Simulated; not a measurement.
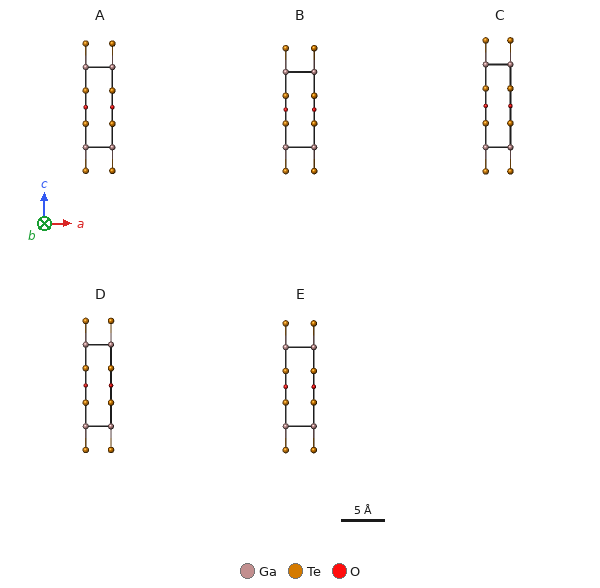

5 geometries from one relaxation of a crystal of GaTe$_{2}$O (a generated structure, set up in P6/mmm) (coarse preliminary run), in shuffled order. The picture is a ball-and-stick view of the cell of the calculation, seen along the b axis.

These are results of DFT PBE, scalar-relativistic, plane waves, PAW, not measurements. Set-up: plane-wave cutoff 420 eV; k-point mesh 6 × 6 × 2; occupations gaussian; smearing width 0.1 eV; no spin polarisation; cell and atoms relaxed; force threshold 0.04 eV/Å; at most 70 steps.

> Order the frames from highest to lowest energy.

B, E, A, D, C. They are steps 0, 1, 2, 3, 7, at +5.624 eV per cell of the calculation, +1.153 eV per cell of the calculation, +0.361 eV per cell of the calculation, +32.1 meV per cell of the calculation relative to the last. After 6 accepted moves (7 points after the start) the energy has fallen by 5.624 eV per cell of the calculation. The largest force component goes from 17 to 0.015 eV/Å. Pressure: 26.98 GPa at the start and −0.02 GPa at the end. The SCF was repeated once at an unchanged geometry on a basis and grid sized afresh for the cell, which shifted the energy by 0.8 meV per cell of the calculation at most. The largest moves relative to the cell, 0.24 Å, are those of Te atoms. O and Ga stay in place. The drawn cell changes as follows: a = b 3.844 → 3.333 Å (−13.3 %), c 8.805 → 9.679 Å (+9.9 %); the volume changes by −17.3 %. Among the contacts that change: Te–Te 3.248 → 4.059 Å, Te–Te 3.844 → 3.333 Å, O–Te 1.624 → 2.030 Å, Ga–Te 2.778 → 2.810 Å. The space group stays P6/mmm (No. 191).

The PBE cell relaxation behind this (4 atoms in its input) needed 26 s (wall time) on one thread of Arm Neoverse V2, with a peak memory of 0.39 GiB. Command: `dft run input.yaml --threads 1 --pin off --max-ram 2560MiB --backend cpu --events-out ev --progress --plain --runs-dir out`. The host was shared, and the program was a development build.
